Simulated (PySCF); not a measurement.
# Single-point calculation of CF3O3S (charge −1)

System: CF3O3S, charge −1.
Method: PBE/def2-SVP, RKS (PySCF 2.14.0).

The geometry comes from this level: PBE0-D4/def2-TZVPD.

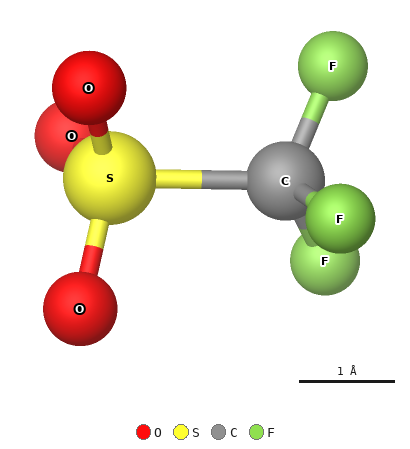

The input geometry (ball-and-stick view, seen at a tilt). Bond lengths as drawn: C–F 1.34 Å, C–S 1.85 Å and O–S 1.45 Å.

The input (calc.py):
```python
# [O-]S(=O)(=O)C(F)(F)F
from pyscf import gto, dft

mol = gto.M(
    atom='''
O     -0.854383    -3.389885     1.010248
S      0.972264    -1.616132     0.014834
O      3.065344    -1.025743     1.671387
O      1.612220    -1.939407    -2.623299
C     -0.833124     1.384867    -0.012718
F     -1.614450     2.040111     2.307979
F      0.552613     3.314466    -0.896940
F     -2.900484     1.231780    -1.471492
''',
    charge=-1,
    verbose=3,
    max_memory=1860,
    unit='bohr',
    basis='def2-svp',
)

mf = dft.RKS(mol, xc='pbe')
mf.grids.level = 5
mf.conv_tol = 1e-10
mf.kernel()
if not mf.converged:
    mf = mf.newton().run(mf.mo_coeff, mf.mo_occ)

energy = mf.e_tot
print('E = %.10f Eh' % energy)
```

Machine: 1 thread of Arm Neoverse N1, 24 GiB of memory available, shared host.

Launch command:
```bash
OMP_NUM_THREADS=1 python calc.py
```

Output:
```
[file] SyntaxWarning: invalid escape sequence '\W'
  S = {(paw_set(r)[0], bool(re.search(r"spin_orbit\W+true|paw_fr", str((r.get("files") or {}).get("input") or "")) or re.search("(?i)spin.orbit\W+(value\W+)?(true|yes)|value\W+spin-orbit", json.dumps(r.get("inputs"), default=str)))) for r in records}
converged SCF energy = -960.238527271962
E = -960.2385272720 Eh
```

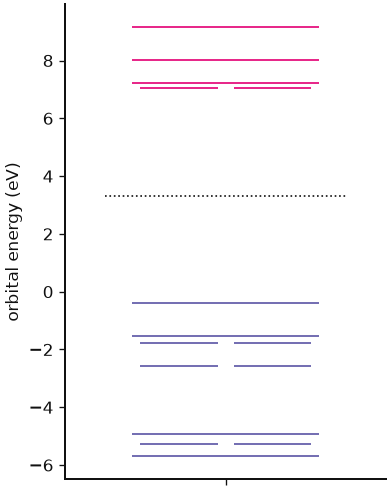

Orbital energies near the frontier; the dotted line parts filled from empty levels, and levels within 0.02 eV of each other stand side by side. Highest filled −0.39 eV, lowest empty 7.04 eV, 7.43 eV apart.

Key numbers:

| quantity | value |
| --- | --- |
| outcome | converged |
| total energy | −960.238527 hartree |
| basis functions | 116 |
| HOMO | −0.39 eV |
| LUMO | 7.04 eV |
| wall time | 68 s |
| peak memory | 0.66 GiB |

Further notes kept with the run: dipole of an ion depends on the origin.
